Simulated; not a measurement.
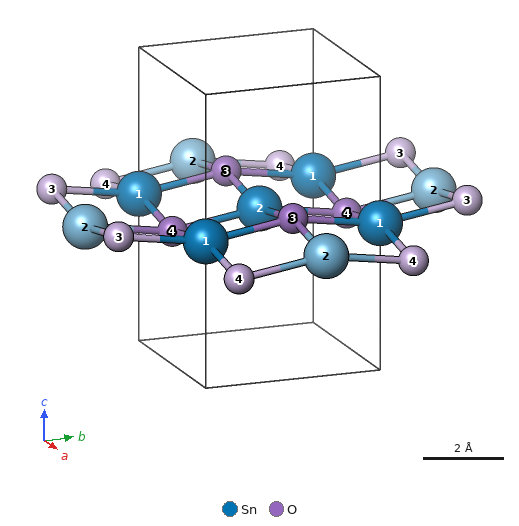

Fig. 1: The structure (ball-and-stick view of the cell of the calculation, with the vacuum cut short, seen slightly off an axis; neighbours outside the cell are drawn fainter; atoms are numbered from 1 in the order of the input). An atom can appear more than once, as a periodic image.

## Run report: SnO, single-point calculation

System: SnO (slab, 4 atoms in the cell).
Method: DFT HSE06+D3(BJ), scalar-relativistic, plane waves, PAW (unnamed code).

The run did not end well. Figures and captions count atoms from 1; the log counts them from 0 in places.

### Log
```
Warning: output.stress: scf.convergence.dr2_threshold = 1e-7 eV (the SCF's general default) is looser than the 4e-10 eV advised for a printed stress (1e-10 eV for each atom of the cell: 4). What an SCF threshold leaves in a stress goes as its square root, and in the free energy as the threshold itself, and one threshold admits the most on a small cell: of the crystals measured, under no hybrid functional and no lock of the moments, on runs that ended without the residual-converged pass, on stresses that held no estimate of that error, the worst erred by over 100 MPa in a component at 1e-7 eV an atom and by under 5 at 1e-10. Set scf.convergence.dr2_threshold to 4e-10 eV or tighter. The threshold is an SCF's pass mark: one that does not reach it within its budget of iterations ends unconverged, or closes short of it on a stop that the run arms, and scf.convergence.dr2_threshold's page says what that costs each kind of run
Warning: output.stress: scf.exx.energy_threshold = 1e-6 eV is looser than the 4e-8 eV advised for a stress under a hybrid functional (1e-8 eV for each atom of the cell: 4). Every SCF of the exchange loop can meet its threshold on dr2 while the loop round them stops early: no threshold on dr2 bounds what that leaves in the stress. Set scf.exx.energy_threshold to 4e-8 eV or tighter. The threshold is the loop's pass mark: a loop that does not reach it within its budget of cycles ends unconverged, and scf.exx.energy_threshold's page has the law
Engine: dft, aarch64-unknown-linux-gnu
Pseudopotentials: kind: paw
Pseudopotential: Sn, paw, valence charge 14, recommended cutoff 420 eV (normal), Sn.paw
Pseudopotential: O, paw, valence charge 6, recommended cutoff 420 eV (normal), O.paw
Functional definition: HSE06
  parameter a = 0.25
  parameter omega = 0.11/bohr
  exchange = pbe_x - a*pbe_x_sr(omega) + a*exact_x_sr(omega)
  correlation = pbe_c
Crystal: 4 atoms, lattice volume = 669.591 Å³
Basis set: ecut = 420 eV, 13061 PW (Γ), exchange–correlation on 64×64×432 points (8 copies of the dense FFT grid, shifted against one another)
Bands: 24, of which v1, the nominal top of the filled ones, is band 20 counted from 1 (19 counted from 0)
Symmetry: 16 space group operations
Space group: P4/nmm (ITA 129), of the structure as read, at distance tolerance 8.7e-5 Å
k-points: 10 of 36
Non-local potential: Sn, projectors of the file, l = 0: 2, l = 1: 2, l = 2: 2, l = 3: 2
Non-local potential: O, projectors of the file, l = 0: 2, l = 1: 2, l = 2: 1
PAW form: soft (Blöchl's): semilocal exchange-correlation on the pseudo side does not see the compensation charge
PAW frozen core: Sn, regenerated for the run's functional, and the local potential with it (the file was generated under x = pbe(κ = 0.804, μ = 0.2195149727645171), c = pbe(β = 0.06672455060314922))
PAW frozen core: O, regenerated for the run's functional, and the local potential with it (the file was generated under x = pbe(κ = 0.804, μ = 0.2195149727645171), c = pbe(β = 0.06672455060314922))
PAW one-centre angular grid: Sn, 590 points (default); XC on 64 Gauss nodes
PAW one-centre angular grid: O, 110 points (default); XC on 96 Gauss nodes
Initial density: superposition of atomic densities (neutral atoms: chi_scale 0, normalization atom), corrected by the library's trained network
Initial wavefunctions: pseudopotential atomic-orbital guess
Functional: x = pbe(κ = 0.804, μ = 0.2195149727645171), c = pbe(β = 0.06672455060314922), warm-up for x = pbe(κ = 0.804, μ = 0.2195149727645171) + 0.25 (exact − pbe) at short range (hse, ω = 0.20786987370883472 Å⁻¹), c = pbe(β = 0.06672455060314922); HSE06 as pw.x's `hse` composes it (authors' and Libxc's form: `xc: wpbeh`)
SCF iter   1: F=—  HF=-13181.067181 eV  |F-HF|=—  |Δ(HF+E_count)|=         —  Δρ=3.69e-3  dr2=9.05e-2  ethr=1.77e-3  ⟨swp⟩=10.1  Hψ=1064  notcnv=2
preconditioner: auto → none  [insulator: Δε(μ)=0.243 eV  Ē_g=6.321 eV  σ=0.010 eV  W_gap=1.00  n_scr=60 (ndim 8)  ℏωp=5.7 eV  f_vac=0.827  D(μ)=0.00/eV (n_scr^D=0)]
SCF iter   2: F=—  HF=-13181.061607 eV  |F-HF|=—  |Δ(HF+E_count)|=   5.57e-3  Δρ=3.75e-3  dr2=8.23e-2  ethr=2.26e-4  ⟨swp⟩=5.1  Hψ=719  notcnv=0  defer=13
SCF iter   3: F=—  HF=-13181.051552 eV  |F-HF|=—  |Δ(HF+E_count)|=   1.01e-2  Δρ=1.73e-3  dr2=1.82e-2  ethr=2.06e-4  ⟨swp⟩=4.6  Hψ=622  notcnv=0  defer=6
SCF iter   4: F=—  HF=-13181.049033 eV  |F-HF|=—  |Δ(HF+E_count)|=   2.52e-3  Δρ=7.84e-4  dr2=3.64e-3  ethr=4.54e-5  ⟨swp⟩=3.4  Hψ=518  notcnv=0  defer=8
iter 5 solved again at ethr=3.64e-7 eV; its pass at ethr=9.10e-6 eV (dr2=1.45e-4 eV) is discarded
SCF iter   5: F=—  HF=-13181.048941 eV  |F-HF|=—  |Δ(HF+E_count)|=   9.18e-5  Δρ=1.48e-4  dr2=1.48e-4  ethr=3.64e-7  ⟨swp⟩=3.8  Hψ=1228  notcnv=0  defer=7
SCF iter   6: F=—  HF=-13181.048937 eV  |F-HF|=—  |Δ(HF+E_count)|=   4.59e-6  Δρ=7.14e-5  dr2=3.68e-5  ethr=3.64e-7  ⟨swp⟩=2.8  Hψ=468  notcnv=0  defer=10
SCF iter   7: F=-13181.048939 eV  HF=-13181.048939 eV  |F-HF|=1.50e-7  |Δ(HF+E_count)|=   2.44e-6  Δρ=1.02e-5  dr2=4.68e-7  ethr=9.20e-8  ⟨swp⟩=4.6  Hψ=589  notcnv=0  defer=8
SCF 1 stopped early in 7 iterations: F = -13181.048939 eV  dr2 = 4.68e-7
  greatest PAW one-centre occupation: 0.993 electrons in one spin orbital (limit 2), on the Sn atom at site 1 (counted from 0), in its partial waves of l = 2
Initial density: handed on by an earlier stage of this run
Initial wavefunctions: those handed on with the density
Functional: x = pbe(κ = 0.804, μ = 0.2195149727645171) + 0.25 (exact − pbe) at short range (hse, ω = 0.20786987370883472 Å⁻¹), c = pbe(β = 0.06672455060314922); HSE06 as pw.x's `hse` composes it (authors' and Libxc's form: `xc: wpbeh`)
Exchange kernel: α = 0.2500, screened, ω = 0.2079 Å⁻¹, Wigner–Seitz truncation, v(0) = 1046.9254 eV·Å³, q-mesh 6×6×1, nearest image of the exchange supercell L = 28.35 Å, pair-density grid 24×24×144, without the augmentation charges, whose exchange is taken in its separable form by FFT convolution over the k-point mesh (sized by the pseudopotential files, 32×32×216 at the most), smooth part of the exact exchange by density-matrix convolution
Frozen-core exchange: fock
SCF iter   1: F=—  HF=-13187.873960 eV  |F-HF|=—  |Δ(HF+E_count)|=         —  Δρ=3.69e-3  dr2=1.57e-1  ethr=1.17e-8  ⟨swp⟩=17.1  Hψ=1809  notcnv=11
preconditioner: auto → none  [insulator: Δε(μ)=0.736 eV  Ē_g=7.402 eV  σ=0.010 eV  W_gap=1.00  n_scr=60 (ndim 8)  ℏωp=5.7 eV  f_vac=0.838  D(μ)=0.00/eV (n_scr^D=0)]
SCF iter   2: F=—  HF=-13187.859664 eV  |F-HF|=—  |Δ(HF+E_count)|=   1.43e-2  Δρ=4.78e-3  dr2=1.29e-1  ethr=1.17e-8  ⟨swp⟩=10.9  Hψ=1498  notcnv=0  defer=7
SCF iter   3: F=—  HF=-13187.833746 eV  |F-HF|=—  |Δ(HF+E_count)|=   2.59e-2  Δρ=9.13e-4  dr2=7.79e-3  ethr=1.17e-8  ⟨swp⟩=9.6  Hψ=1361  notcnv=0  defer=3
SCF iter   4: F=—  HF=-13187.849437 eV  |F-HF|=—  |Δ(HF+E_count)|=   1.57e-2  Δρ=5.64e-4  dr2=3.49e-3  ethr=1.17e-8  ⟨swp⟩=6.9  Hψ=1139  notcnv=0  defer=4
SCF iter   5: F=—  HF=-13187.848553 eV  |F-HF|=—  |Δ(HF+E_count)|=   8.84e-4  Δρ=5.61e-5  dr2=3.44e-5  ethr=1.17e-8  ⟨swp⟩=6.0  Hψ=1022  notcnv=0
SCF iter   6: F=-13187.848732 eV  HF=-13187.848735 eV  |F-HF|=2.44e-6  |Δ(HF+E_count)|=   1.82e-4  Δρ=4.57e-5  dr2=6.35e-6  ethr=1.17e-8  ⟨swp⟩=5.6  Hψ=846  notcnv=0  defer=1
SCF 2 stopped early in 6 iterations: F = -13187.848732 eV  dr2 = 6.35e-6
  Residual-converged pass: ⟨swp⟩=4.6  Hψ=697  notcnv=0  max |occ|·‖R‖ = 6.4e-6 eV (tolerance 6.7e-6 eV)  dr2=6.36e-6  dr2_onsite=4.61e-7  max |Δocc| = 0.0e0
  greatest PAW one-centre occupation: 0.994 electrons in one spin orbital (limit 2), on the Sn atom at site 1 (counted from 0), in its partial waves of l = 2
hybrid outer 1: dexx = +1.844e-2 eV, tail = 1.65e-4 eV
Exchange kernel: α = 0.2500, screened, ω = 0.2079 Å⁻¹, Wigner–Seitz truncation, v(0) = 1046.9254 eV·Å³, q-mesh 6×6×1, nearest image of the exchange supercell L = 28.35 Å, pair-density grid 24×24×144, without the augmentation charges, whose exchange is taken in its separable form by FFT convolution over the k-point mesh (sized by the pseudopotential files, 32×32×216 at the most), smooth part of the exact exchange by density-matrix convolution
Frozen-core exchange: fock
SCF iter   1: F=—  HF=-13187.847783 eV  |F-HF|=—  |Δ(HF+E_count)|=         —  Δρ=3.64e-5  dr2=9.87e-6  ethr=2.06e-6  ⟨swp⟩=3.6  Hψ=510  notcnv=0
preconditioner: auto → none  [insulator: Δε(μ)=0.597 eV  Ē_g=7.240 eV  σ=0.010 eV  W_gap=1.00  n_scr=60 (ndim 8)  ℏωp=5.7 eV  f_vac=0.839  D(μ)=0.00/eV (n_scr^D=0)]
SCF iter   2: F=—  HF=-13187.847789 eV  |F-HF|=—  |Δ(HF+E_count)|=   5.60e-6  Δρ=1.67e-5  dr2=2.69e-6  ethr=1.97e-8  ⟨swp⟩=4.8  Hψ=737  notcnv=0
SCF iter   3: F=—  HF=-13187.847793 eV  |F-HF|=—  |Δ(HF+E_count)|=   4.36e-6  Δρ=1.30e-5  dr2=1.30e-6  ethr=4.96e-9  ⟨swp⟩=4.3  Hψ=564  notcnv=0
SCF iter   4: F=—  HF=-13187.847793 eV  |F-HF|=—  |Δ(HF+E_count)|=   2.77e-7  Δρ=1.68e-6  dr2=3.76e-8  ethr=3.08e-9  ⟨swp⟩=3.9  Hψ=540  notcnv=0  defer=1
SCF iter   5: F=—  HF=-13187.847793 eV  |F-HF|=—  |Δ(HF+E_count)|=   1.84e-7  Δρ=3.07e-6  dr2=4.54e-8  ethr=3.60e-11  ⟨swp⟩=5.4  Hψ=982  notcnv=0  defer=9
SCF iter   6: F=—  HF=-13187.847793 eV  |F-HF|=—  |Δ(HF+E_count)|=   1.10e-8  Δρ=6.71e-7  dr2=4.70e-9  ethr=3.60e-11  ⟨swp⟩=4.7  Hψ=587  notcnv=0  defer=4
SCF iter   7: F=—  HF=-13187.847793 eV  |F-HF|=—  |Δ(HF+E_count)|=  7.89e-10  Δρ=1.84e-7  dr2=9.91e-10  ethr=9.14e-12  ⟨swp⟩=4.3  Hψ=544  notcnv=0  defer=3
SCF iter   8: F=—  HF=-13187.847793 eV  |F-HF|=—  |Δ(HF+E_count)|=   6.47e-9  Δρ=4.27e-7  dr2=5.41e-10  ethr=1.00e-12  ⟨swp⟩=5.0  Hψ=764  notcnv=0
SCF iter   9: F=-13187.847793 eV  HF=-13187.847793 eV  |F-HF|=7.35e-10  |Δ(HF+E_count)|=  5.66e-10  Δρ=3.70e-7  dr2=8.63e-10  ethr=1.00e-12  ⟨swp⟩=4.9  Hψ=559  notcnv=0
SCF 3 converged in 9 iterations: F = -13187.847793 eV  dr2 = 8.63e-10
  Residual-converged pass: ⟨swp⟩=3.9  Hψ=543  notcnv=0  max |occ|·‖R‖ = 3.4e-7 eV (tolerance 3.5e-7 eV)  dr2=8.57e-10  dr2_onsite=3.85e-11  max |Δocc| = 0.0e0
hybrid outer 2: dexx = +4.464e-6 eV, tail = 1.19e-7 eV, Δε = 6.77e-3 eV (about 2.71e-4 eV left of the loop's levels), ΔF = 3.19e-3 eV/Å (tail 1.41e-3)
Exchange kernel: α = 0.2500, screened, ω = 0.2079 Å⁻¹, Wigner–Seitz truncation, v(0) = 1046.9254 eV·Å³, q-mesh 6×6×1, nearest image of the exchange supercell L = 28.35 Å, pair-density grid 24×24×144, without the augmentation charges, whose exchange is taken in its separable form by FFT convolution over the k-point mesh (sized by the pseudopotential files, 32×32×216 at the most), smooth part of the exact exchange by density-matrix convolution
Frozen-core exchange: fock
SCF iter   1: F=—  HF=-13187.847792 eV  |F-HF|=—  |Δ(HF+E_count)|=         —  Δρ=5.67e-7  dr2=4.27e-9  ethr=1.49e-9  ⟨swp⟩=5.9  Hψ=599  notcnv=0
preconditioner: auto → none  [insulator: Δε(μ)=0.599 eV  Ē_g=7.242 eV  σ=0.010 eV  W_gap=1.00  n_scr=60 (ndim 8)  ℏωp=5.7 eV  f_vac=0.839  D(μ)=0.00/eV (n_scr^D=0)]
SCF iter   2: F=—  HF=-13187.847792 eV  |F-HF|=—  |Δ(HF+E_count)|=   9.24e-9  Δρ=4.91e-7  dr2=2.04e-9  ethr=5.89e-12  ⟨swp⟩=5.1  Hψ=793  notcnv=0
SCF iter   3: F=-13187.847792 eV  HF=-13187.847792 eV  |F-HF|=2.31e-10  |Δ(HF+E_count)|=  3.98e-10  Δρ=1.29e-7  dr2=2.17e-10  ethr=4.19e-12  ⟨swp⟩=3.4  Hψ=483  notcnv=0
SCF 4 converged in 3 iterations: F = -13187.847792 eV  dr2 = 2.17e-10
  Residual-converged pass: ⟨swp⟩=5.0  Hψ=680  notcnv=0  max |occ|·‖R‖ = 3.4e-7 eV (tolerance 3.5e-7 eV)  dr2=1.79e-10  dr2_onsite=8.47e-12  max |Δocc| = 0.0e0
```

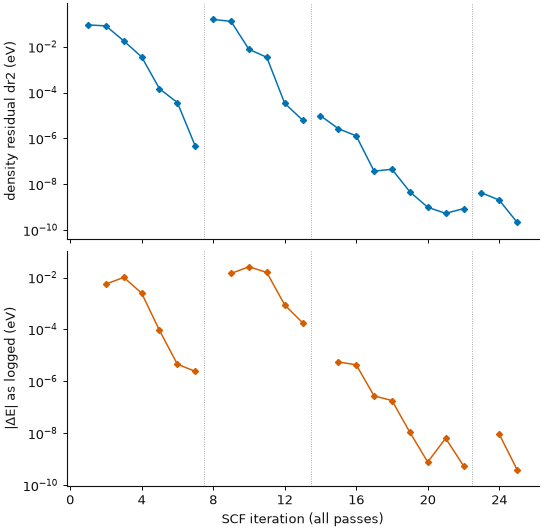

Fig. 2: Convergence of the self-consistent field: density residual dr2 and size of the energy change against the SCF iteration. The run starts with a semilocal functional; after that each stretch between dotted lines is one SCF of the hybrid functional between two exact rebuilds of the exchange operator by the outer loop. Early passes are stopped at a loose threshold. The passes take 7, 6, 9 and 3 iterations.

```
hybrid outer 3: dexx = +7.147e-9 eV, tail = 6.81e-10 eV, Δε = 1.15e-4 eV (about 9.14e-6 eV left of the loop's levels), ΔF = 7.76e-5 eV/Å (tail 6.23e-5)
NSCF: frozen V_eff on 16 k-points
```

This output came from the following input.

### The input
```yaml
crystal:
  lattice:
    - [4.7243716099, 0.0, 0.0]
    - [0.0, 4.7243716099, 0.0]
    - [0.0, 0.0, 30.0]
  atoms:
    - { symbol: Sn, position: [0.0, 0.0, 0.5] }
    - { symbol: Sn, position: [0.5, 0.5, 0.5] }
    - { symbol: O, position: [0.0, 0.5, 0.5120834704] }
    - { symbol: O, position: [0.5, 0.0, 0.4879165296] }
  periodic: [true, true, false]
basis:
  ecutwfc: 420
kpoints:
  mp_grid: { grid: [6, 6, 1] }
  band_path:
    path:
      - [0, 0, 0]
      - [0.5, 0, 0]
      - [0.5, 0.5, 0]
      - [0, 0.5, 0]
      - [0, 0, 0]
      - [0.5, 0.5, 0]
    npoints: 3
hamiltonian:
  xc: hse06
  dispersion: d3bj
scf:
  occupations: { method: gaussian, width: 0.01 }
output:
  forces: true
  stress: true
  eigenvalues: true
  populations: true
  write_density: true
  write_potential: true
  elf: true
  volumetric_format: npy
```

Command:
```bash
dft run input.yaml --threads 2 --pin off --max-ram 5120MiB --backend cpu --events-out ev --progress --plain --runs-dir out
```

### Outcome

| quantity | value |
| --- | --- |
| outcome | stopped at the time limit |
| hardware | 2 threads of Arm Neoverse V2, 24 GiB of memory available, shared host |
| wall time | 21 min (CPU time 43 min) |
| peak memory | 4.1 GiB |

### Diagnosis

The run was cut off by its time limit, so the output is incomplete. Warnings of the run: the exchange loop's threshold is looser than advised for the stress; the SCF threshold is looser than advised for the printed stress.
